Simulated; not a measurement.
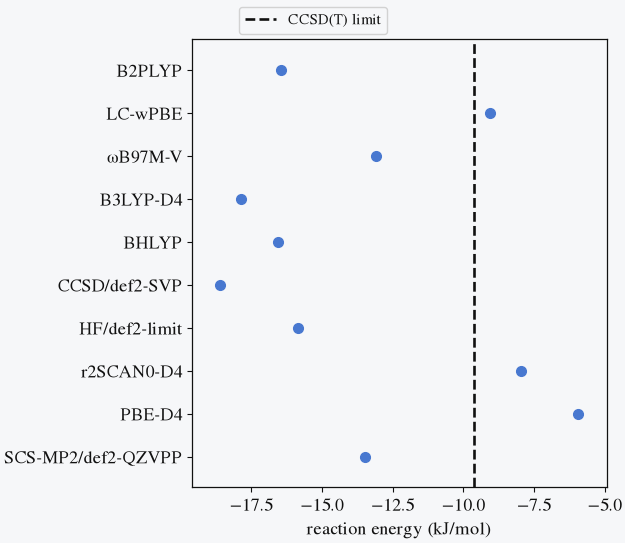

Electronic reaction energy of Al₂H₄S ([AlH2][S][AlH2]) + C₂H₆O₂ (CC(O)O) → C₂H₇AlO₂ (CC(O)[O][AlH2]) + AlH₃S ([AlH2][SH]) (SMILES in brackets) at several levels (functionals in def2-TZVPP unless a basis is named), isolated molecules at PBE0-D4 triple-zeta geometries, minima by their frequencies, no zero-point or thermal terms. The line is frozen-core CCSD(T) at the basis limit (MP2 extrapolated from triple and quadruple zeta, plus CCSD(T) less MP2 in a smaller set). B2PLYP holds a correlation term that converges slowly with the basis, so part of the distance to the limit is basis error. No dispersion term is added to B2PLYP, LC-wPBE and BHLYP. The distance of CCSD/def2-SVP and SCS-MP2/def2-QZVPP to the limit includes basis error.

> What range do the values span, the line included?

From −18.6 kJ/mol (CCSD/def2-SVP) to −5.9 kJ/mol (PBE-D4).

> Give the values.

| level | kJ/mol | less CCSD(T) limit |
| --- | --- | --- |
| B2PLYP | −16.5 | −6.8 |
| LC-wPBE | −9.1 | 0.6 |
| ωB97M-V | −13.1 | −3.5 |
| B3LYP-D4 | −17.9 | −8.2 |
| BHLYP | −16.6 | −7.0 |
| CCSD/def2-SVP | −18.6 | −9.0 |
| HF/def2-limit | −15.8 | −6.2 |
| r2SCAN0-D4 | −8.0 | 1.6 |
| PBE-D4 | −5.9 | 3.7 |
| SCS-MP2/def2-QZVPP | −13.5 | −3.9 |
| CCSD(T) limit | −9.6 | 0.0 |

Known limits of this run: one conformer of each flexible molecule.
